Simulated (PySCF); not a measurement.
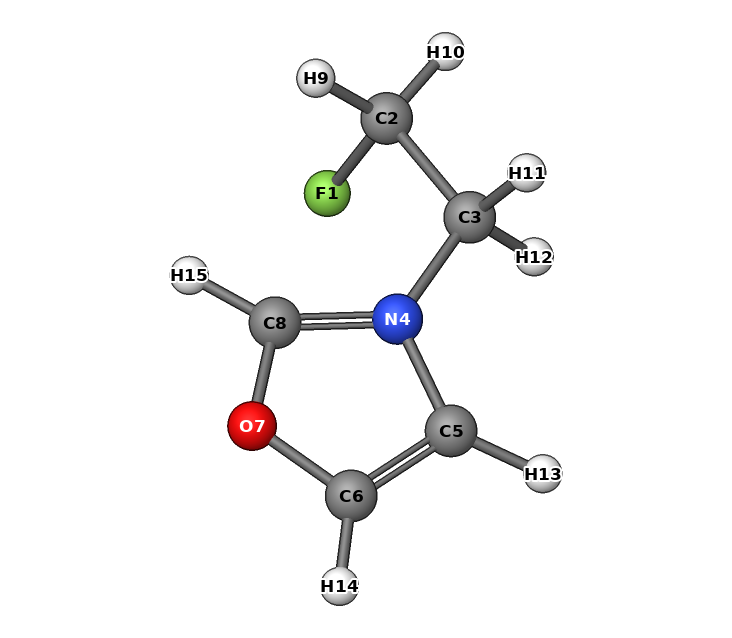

The questions are on isotropic NMR shieldings of the C atoms. Charge +1, singlet. Geometry: a frame of a GFN2-xTB molecular-dynamics simulation, not a minimum. Level of theory: GIAO PBE0/pcSseg-1 NMR shielding, non-relativistic, gas phase (PySCF 2.14.0).

Give the isotropic NMR shieldings of the C atoms atom by atom.

| atom | σ (ppm) |
| --- | --- |
| C2 | 92.0 |
| C3 | 125.2 |
| C5 | 52.1 |
| C6 | 32.5 |
| C8 | 37.9 |

Time and hardware: the PBE0/pcSseg-1 NMR shielding run behind this (15 atoms in its input) needed 52 s (wall time) on one thread (processor not recorded).
